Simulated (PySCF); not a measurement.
## Run report: CH$_{5}$Al, single-point calculation

- system: CH$_{5}$Al
- method: M06-2X/STO-3G, RKS (PySCF 2.14.0)

A bond length was changed on purpose from its optimised value.

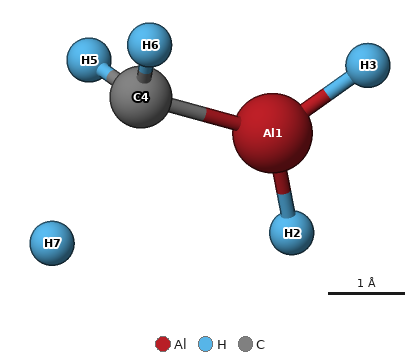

Figure 1. The structure (ball-and-stick view, seen at a tilt; atoms are numbered from 1 in the order of the input). Sticks mark near contacts. Bond lengths as drawn: Al–C 1.98 Å, Al–H 1.55 Å and C–H 1.10 Å.

**Input (job.py)**
```python
from pyscf import gto, dft

mol = gto.M(
    atom='mol.xyz',
    verbose=3,
    charge=0,
    basis='sto-3g',
    spin=0,
    max_memory=1860,
)

myscf = dft.RKS(mol, xc='m06-2x')
myscf.conv_tol = 1e-10
myscf.grids.level = 5
myscf.kernel()
if not myscf.converged:
    myscf = myscf.newton().run(myscf.mo_coeff, myscf.mo_occ)

e_tot = myscf.e_tot
print(f'total energy: {e_tot:.8f} hartree')
```

**File mol.xyz**
```
7

Al    -0.075793     1.848907    -0.720385
H      1.471577     1.953657    -0.678075
H     -0.765113     3.238537    -0.750365
C     -1.064833     0.128387    -0.720295
H     -1.186643    -0.300913    -1.722645
H     -2.077273     0.232637    -0.308715
H      0.049890    -1.563640     0.595200
```

Machine: 1 thread of Arm Neoverse V2, 24 GiB of memory available, shared host.

Launched with:
```bash
OMP_NUM_THREADS=1 python job.py
```

**Output**
```
converged SCF energy = -279.863038363525
total energy: -279.86303836 hartree
```

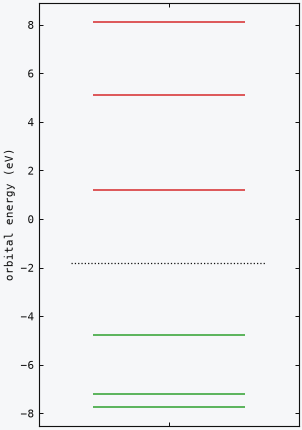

Figure 2. Orbital energies near the frontier; the dotted line parts filled from empty levels, and levels within 0.02 eV of each other stand side by side. Highest filled −4.79 eV, lowest empty 1.18 eV, 5.97 eV apart.

**Results in brief**

```csv
quantity,value
outcome,converged
total energy,−279.863038 hartree
basis functions,19
HOMO,−4.79 eV
LUMO,1.18 eV
dipole moment,1.24 D
wall time,3.9 s
peak memory,0.21 GiB
```
